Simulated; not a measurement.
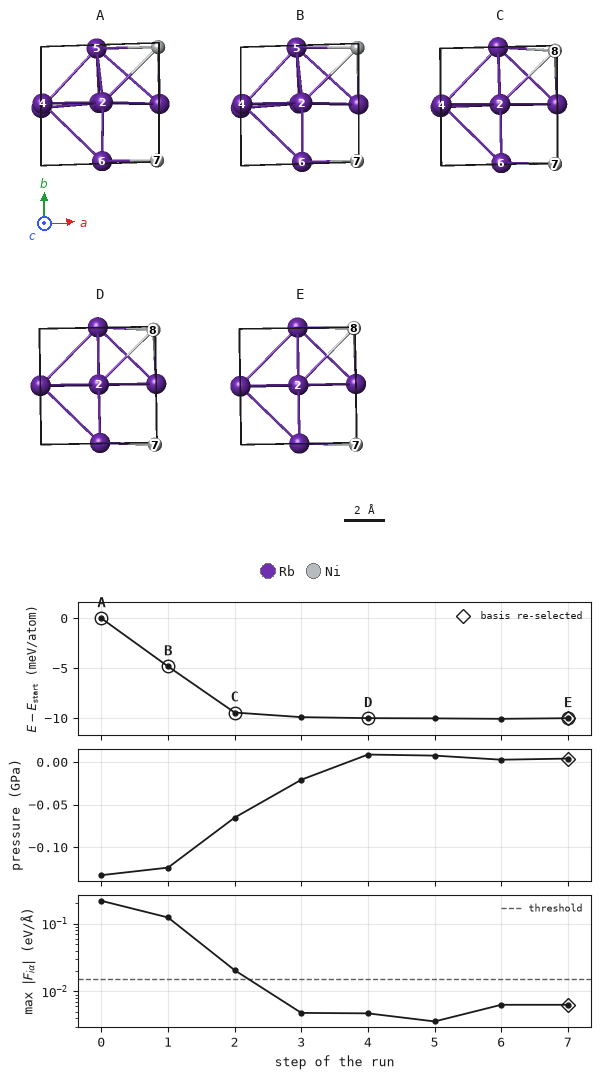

Frames of a relaxation of solid Rb$_{3}$Ni (built on the Cu3Au (L1_2)_221 type) (coarse preliminary run), marked on the history of the run. A ball-and-stick model of the cell of the calculation, seen along the c axis.

Method: DFT PBE, scalar-relativistic, plane waves, PAW. (plane-wave cutoff 420 eV; k-point mesh 4 × 4 × 2; occupations gaussian; smearing width 0.1 eV; no spin polarisation; cell and atoms relaxed; force threshold 0.015 eV/Å; at most 120 steps)

Q: Describe the path.

A: After 6 accepted moves (7 points after the start) the energy has fallen by 10.0 meV per atom. The largest force component goes from 0.22 to 0.0063 eV/Å. The pressure goes from −0.13 to 0.00 GPa. The SCF was repeated once at an unchanged geometry on a basis and grid sized afresh for the cell, which shifted the energy by 0.1 meV per atom at most. The atom that moves furthest relative to the cell is a Rb atom (0.30 Å along [3 3 1]). Largest moves by element: Rb 0.30 Å, Ni 0.19 Å. The volume changes by −4.1 %, with a 5.981 → 5.855 Å (−2.1 %), b 6.022 → 5.859 Å (−2.7 %), c 11.620 → 11.695 Å (+0.6 %), β 90.2° → 90.0°, γ 88.1° → 89.9°. Some distances before and after: Ni–Rb 4.676 → 4.259 Å, Rb–Rb 4.563 → 4.149 Å, Rb–Rb 4.524 → 4.151 Å, Ni–Rb 4.407 → 4.051 Å. Among the angles between lasting bonds that change: Rb–Ni–Rb 117.4° → 123.0°, Rb–Ni–Rb 116.3° → 121.8°, Rb–Ni–Rb 116.1° → 120.8°. The space group, which depends on the tolerance, stays P1 (No. 1). Energy changes below include the shifts from bases selected anew. From step 0 to 1: a Rb atom moves most (0.07 Å), volume −0.5 %, energy −4.8 meV per atom. From step 1 to 2: a Rb atom moves most (0.20 Å), volume −1.4 %, energy −4.6 meV per atom. From step 2 to 4: a Ni atom moves most (0.10 Å), volume −2.0 %, energy −0.6 meV per atom. From step 4 to 7: a Ni atom moves most (0.10 Å), volume −0.2 %, energy 0.0 meV per atom.

Run time: the PBE cell relaxation behind this (8 atoms in its input) took 7.6 min of wall time on one thread of Arm Neoverse V1, with a peak memory of 0.69 GiB. Launch command: `dft run input.yaml --threads 1 --pin off --max-ram 2560MiB --backend cpu --events-out ev --progress --plain --runs-dir out`. The host was shared, so the time is rough. The program was a development build.
